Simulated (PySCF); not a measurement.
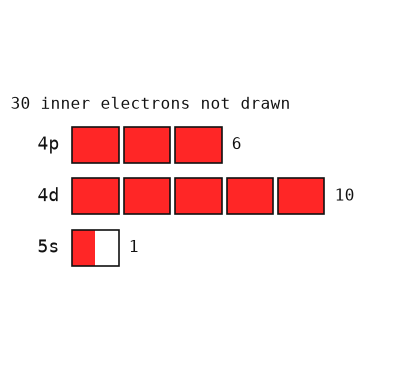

*The outer shells of the nominal configuration: a box for each of the 2l + 1 orbitals, shaded by the share of the shell that is filled, with the electron count at the right.*

Run report: Pd⁻, atomic calculation

Pd⁻, configuration 1s2 2s2 2p6 3s2 3p6 3d10 4s2 4p6 4d10 5s1, multiplicity 2. Computed at this level: unrestricted PBE, aug-cc-pwCVTZ-PP with ECP28, scalar-relativistic core potential (PySCF).

## Input
```python
from pyscf import gto, scf, dft, mp, cc
mol = gto.M(atom="Pd 0 0 0", charge=-1, spin=1, symmetry="D2h",
            basis="aug-cc-pwCVTZ-PP",
            ecp="aug-cc-pwCVTZ-PP")
mf = dft.UKS(mol, xc="PBE")
mf.irrep_nelec = {'Ag': (4, 3), 'B1g': (1, 1), 'B2g': (1, 1), 'B3g': (1, 1), 'B1u': (1, 1), 'B2u': (1, 1), 'B3u': (1, 1)}
mf.kernel()
```

The script is an equivalent of what the driver set up; the driver started from orbitals of its own, so the log can be shorter than this script's would be, and it computed the properties (radii, ⟨L²⟩, response) afterwards. It held the occupations shell by shell, which the script's counts by irreducible representation don't always enforce.

Hardware: 1 CPU thread, shared host.

## Output (extracts)
```
damping factor = 0
level_shift factor = 0
DIIS = <class 'pyscf.scf.diis.CDIIS'>
diis_start_cycle = 1
diis_space = 10
diis_damp = 0
SCF conv_tol = 1e-09
SCF conv_tol_grad = None
number electrons alpha = 10  beta = 9
XC functionals = PBE
    J. P. Perdew, K. Burke, and M. Ernzerhof.,  Phys. Rev. Lett. 77, 3865 (1996)
    J. P. Perdew, K. Burke, and M. Ernzerhof.,  Phys. Rev. Lett. 78, 1396 (1997)
    J. P. Perdew, K. Burke, and M. Ernzerhof.,  Phys. Rev. Lett. 77, 3865 (1996)
    J. P. Perdew, K. Burke, and M. Ernzerhof.,  Phys. Rev. Lett. 78, 1396 (1997)
cycle= 1 E= -127.443787080493  delta_E= 0.0193  |g|= 0.383  |ddm|= 1.88
cycle= 2 E= -127.179850725118  delta_E= 0.264  |g|= 0.985  |ddm|= 0.952
cycle= 3 E= -127.49041392486  delta_E= -0.311  |g|= 0.0755  |ddm|= 0.577
cycle= 4 E= -127.492535333276  delta_E= -0.00212  |g|= 0.0429  |ddm|= 0.26
cycle= 5 E= -127.493461647437  delta_E= -0.000926  |g|= 0.00228  |ddm|= 0.114
cycle= 6 E= -127.49346561458  delta_E= -3.97e-06  |g|= 2.84e-05  |ddm|= 0.00959
cycle= 7 E= -127.493465615079  delta_E= -4.99e-10  |g|= 1.27e-06  |ddm|= 0.000153
converged SCF energy = -127.493465615079  <S^2> = 0.75335489  2S+1 = 2.0033521
```

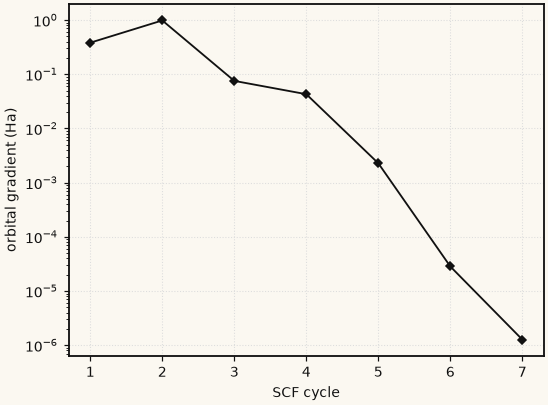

*Convergence: orbital gradient against the SCF cycle.*

The residual comes down, with one marked jump up, by a factor of about 3, at step 2. It goes from 0.38 to 1.3×10⁻⁶ in 7 steps.

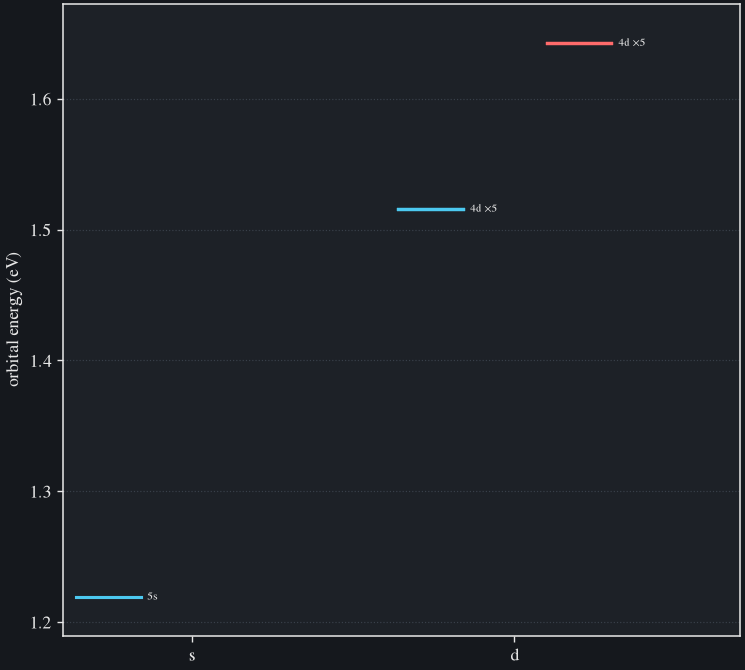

*Orbital energies of the mean field, from the top down to 1.22 eV, by angular momentum, α spin at the left of each column and β at the right; ×n counts the orbitals under one label.*

The highest filled orbital is 4d β at 1.64 eV, the lowest empty one s β at 1.73 eV. A filled level above zero isn't a property of the atom (see the remarks).

## Key numbers

| quantity | value |
| --- | --- |
| outcome | converged; a filled orbital lies above zero |
| total energy (valence electrons, under a core potential) | −127.493466 hartree |
| ⟨S²⟩ | 0.753 |
| SCF iterations | 7 |
| CPU time | 2.3 s (integrals apart) |

## Notes

The highest filled orbital (4d, 1.64 eV) lies above zero. That is common for anions, where the functional's self-interaction leaves the outer electrons unbound; only the finite basis holds them, so such levels depend on it.
